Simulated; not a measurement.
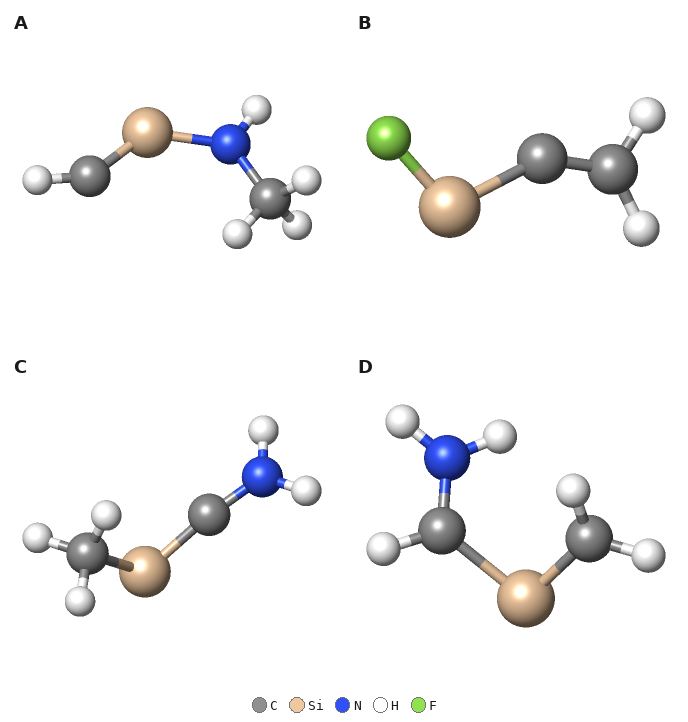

```sh
dft run in.yaml --threads 2 --pin off --events-out ev --progress --plain --max-ram 4352MiB
```

```yaml
crystal:
  periodic: [false, false, false]
  atoms:
    - {symbol: C, position_ang: [-0.298044, 1.768642, -1.616584]}
    - {symbol: Si, position_ang: [0.842994, 0.731675, -1.036786]}
    - {symbol: N, position_ang: [0.775693, -0.465465, 0.152031]}
    - {symbol: C, position_ang: [-0.374685, -0.835562, 0.959491]}
    - {symbol: H, position_ang: [-0.511224, 2.555142, -2.322492]}
    - {symbol: H, position_ang: [1.619587, -0.971316, 0.363828]}
    - {symbol: H, position_ang: [-0.606113, -1.899424, 0.851732]}
    - {symbol: H, position_ang: [-1.241662, -0.265019, 0.629869]}
    - {symbol: H, position_ang: [-0.206557, -0.618674, 2.018911]}
basis:
  gaussian: {orbitals: def2-TZVPP}
hamiltonian: {xc: pbe, dispersion: d4}
```

Question: Which panel shows the molecule in this file?

Answer: A. The file holds C2H5NSi, `C#[Si]NC`.

Cost: 4 timed runs behind this (inputs of 6 to 9 atoms) took 2.2 to 97 s of wall time each, on 2 threads of various Arm Neoverse and Intel Xeon processors. The hosts were shared with other jobs. The program was a development build.
